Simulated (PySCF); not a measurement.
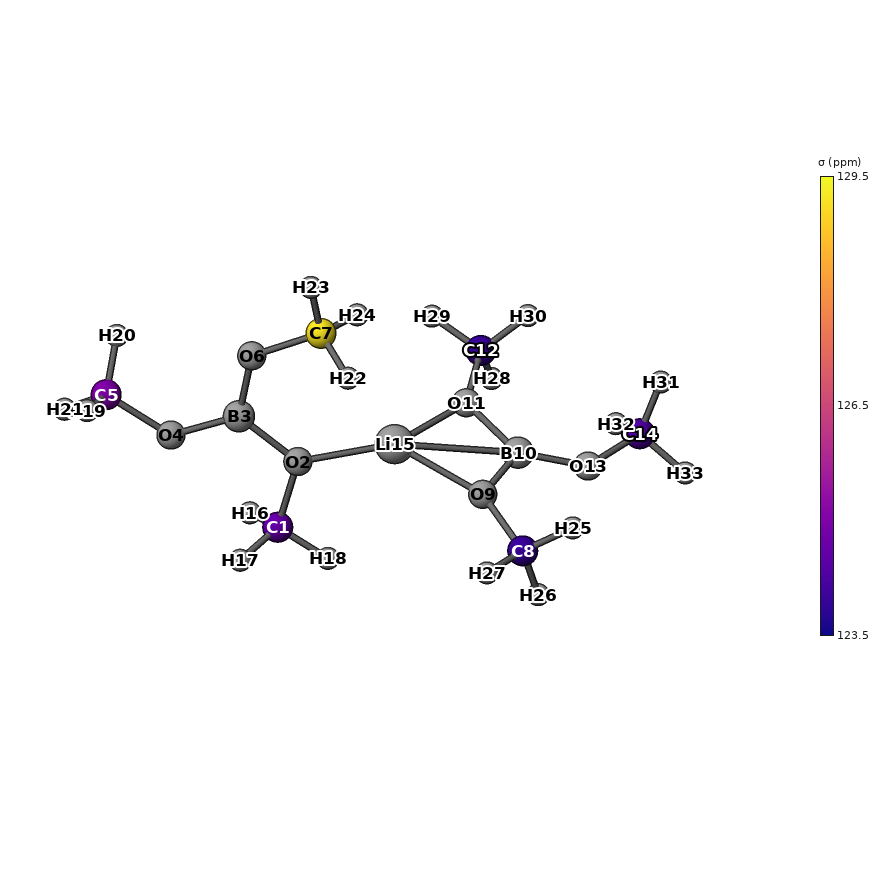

Atoms are coloured by their isotropic NMR shieldings (C only, the others grey). The species has charge +1 and is a spin singlet. Computed geometry: GFN2-xTB optimisation. No frequency run is at hand to confirm it as a minimum. Method: GIAO B3LYP/pcSseg-1 NMR shielding, non-relativistic, gas phase (PySCF 2.14.0).

List the isotropic NMR shieldings of the C atoms.

| atom | σ (ppm) |
| --- | --- |
| C1 | 124.6 |
| C5 | 125.0 |
| C7 | 129.2 |
| C8 | 124.0 |
| C12 | 124.0 |
| C14 | 124.3 |

The geometry is semi-empirical. Around B, Li such bond lengths and angles can be off by a tenth of an ångström or more and by several degrees, and values that hang on the shape move with them.

The B3LYP/pcSseg-1 NMR shielding run behind this (33 atoms in its input) needed 42 s on one thread of Arm Neoverse V1, with a peak memory of 0.74 GiB. The host was shared with other jobs, which can slow a run.
